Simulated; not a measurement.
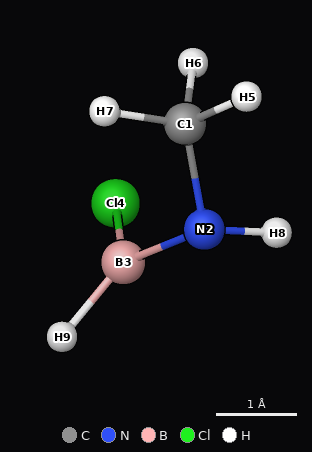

Starting structure of CH₅BClN (coarse preliminary run). A ball-and-stick model, seen from a free direction.

The start comes from a force field.

Method: RKS PBE-D4/def2-SVP.

Input
```yaml
crystal:
  periodic: [false, false, false]
  atoms:
    - {symbol: C, position_ang: [0.396900, 0.481100, -0.913700]}
    - {symbol: N, position_ang: [0.217500, -0.745700, -0.210400]}
    - {symbol: B, position_ang: [-0.145100, -0.489600, 1.247700]}
    - {symbol: Cl, position_ang: [-1.658000, 0.261500, 1.745600]}
    - {symbol: H, position_ang: [0.612700, 0.313900, -2.002400]}
    - {symbol: H, position_ang: [-0.608100, 1.111600, -0.911500]}
    - {symbol: H, position_ang: [1.190800, 1.145400, -0.483900]}
    - {symbol: H, position_ang: [-0.540900, -1.255100, -0.631300]}
    - {symbol: H, position_ang: [0.622700, -0.869500, 2.142700]}
basis:
  gaussian: {orbitals: def2-SVP}
hamiltonian: {xc: pbe, dispersion: d4}
relax: {f_tol: 0.03, max_steps: 200}
```

> What does the optimiser find from here?

Over 11 accepted moves (12 points after the start) the energy falls by 1.465 eV. The largest force component goes from 2.9 to 0.0039 eV/Å. The line search rejected the trial step at point 11 of the run, counted from 0. Cl4 moves most after the best rigid fit: 1.68 Å. By element the largest moves are Cl 1.68 Å, H 0.97 Å, N 0.81 Å, B 0.13 Å, C 0.12 Å. Near-neighbour distances that change, for instance: N2–B3 1.524 → 1.396 Å, C1–H6 1.186 → 1.112 Å, B3–H9 1.239 → 1.214 Å, C1–N2 1.425 → 1.451 Å. Bond angles that change, for instance: C1–N2–B3 110.9° → 126.5°, B3–N2–H8 107.8° → 118.6°, C1–N2–H8 108.9° → 114.9°. The run took about 40 core-seconds on a shared host.

Step by step:

```csv
step,"E − E(0), eV","largest force component, eV/Å",note
0,0.0000,2.8770,
1,-0.2055,1.3310,
2,-0.3254,0.6852,
3,-0.4637,0.9646,
4,-0.6525,0.9063,
5,-0.8604,0.8685,
6,-1.0708,0.6974,
7,-1.2464,0.6130,
8,-1.3750,0.3816,
9,-1.4460,0.2346,
10,-1.4644,0.0717,
11,-1.4637,0.0930,rejected
12,-1.4652,0.0039,
```

The structure at the end:

```xyz
9

C     0.4912    0.4866   -0.9883
N    -0.4019   -0.2393   -0.1051
B    -0.2475   -0.4147    1.2712
Cl   -1.4640   -1.3458    2.1812
H     0.9166   -0.1694   -1.7789
H    -0.0230    1.3333   -1.4931
H     1.3326    0.9011   -0.4014
H    -1.2183   -0.6551   -0.5633
H     0.7028    0.0569    1.8604
```

After the run, drawn alike:

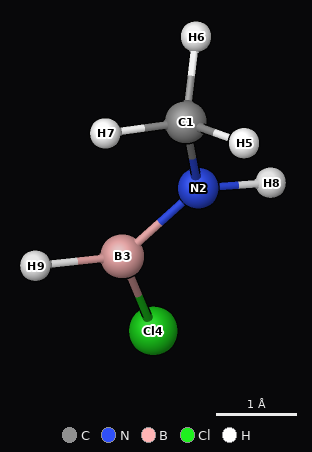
